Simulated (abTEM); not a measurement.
# SnO₂: tilting the beam through the 1 −1 0 reflection

SnO₂, tetragonal, space group P4₂/mnm (No. 136), with a = 4.815 Å and c = 3.230 Å. A beam of 300 keV electrons is tilted in steps through the Bragg condition of 1 −1 0 (1.0 on the axis, a tilt of 2.89 mrad), in a multislice simulation (abTEM) with the atoms at rest. It is also turned 37 mrad off the zone axis [110], so that at the Bragg condition 63 % or more of the intensity stays in the row of reflections through the direct beam and 1 −1 0.

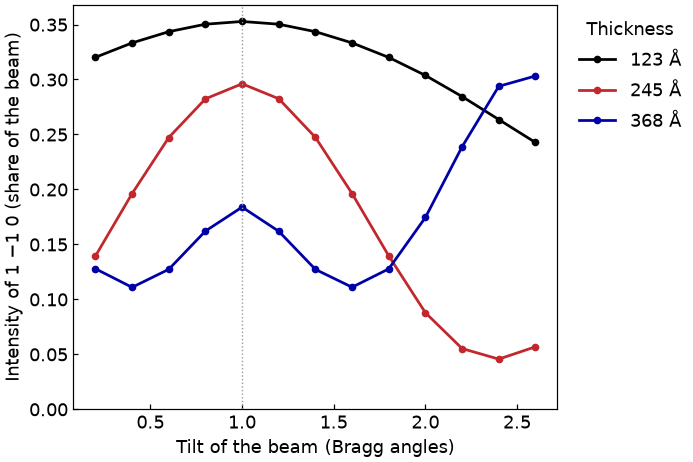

Behind 123 Å the curve is a single broad hump of 35 %. Behind 368 Å the highest value shown is 30 %, at 2.6 Bragg angles. The potential includes the change by bonding. With free atoms alone the curve for 368 Å would differ by up to 6 % of its highest value; such differences let electron diffraction measure bonding.

Measured cost: 11 s on 1 thread of Arm Neoverse V2, shared host (abTEM, rocking curves, SnO2).
